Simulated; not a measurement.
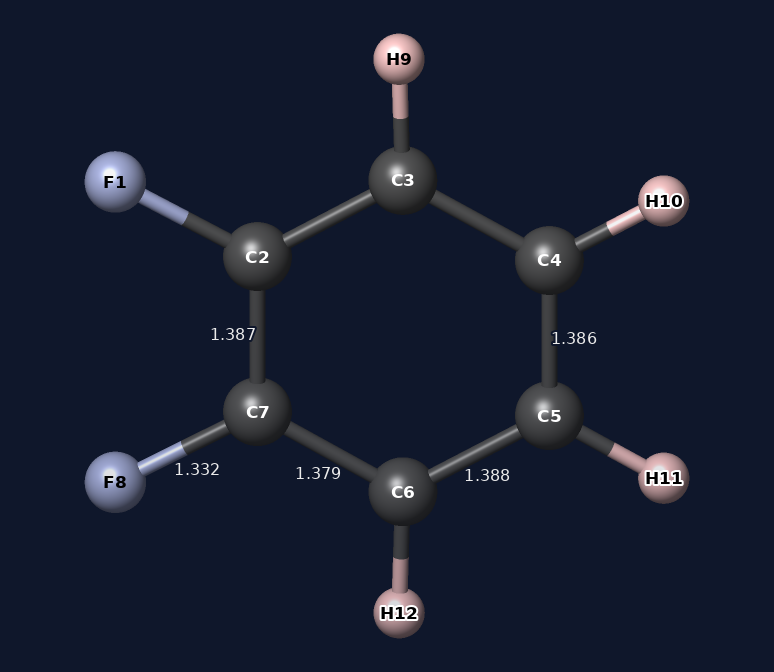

Bond lengths are marked in Å; every bond is drawn as one stick. The computed structure is the end point of a PBE0-D4/def2-TZVP optimisation.

Q: Which of the marked bonds are single, double, triple or aromatic?

A: C2–C7 aromatic; C4–C5 aromatic; C5–C6 aromatic; C6–C7 aromatic; C7–F8 single.

Q: Write the SMILES.

A: Fc1ccccc1F

Run time: the PBE0-D4/def2-TZVP relaxation behind this took 20 s of wall time on one NVIDIA H100 GPU, with 2 threads of AMD EPYC 7R13. Shared host and GPU; development build.
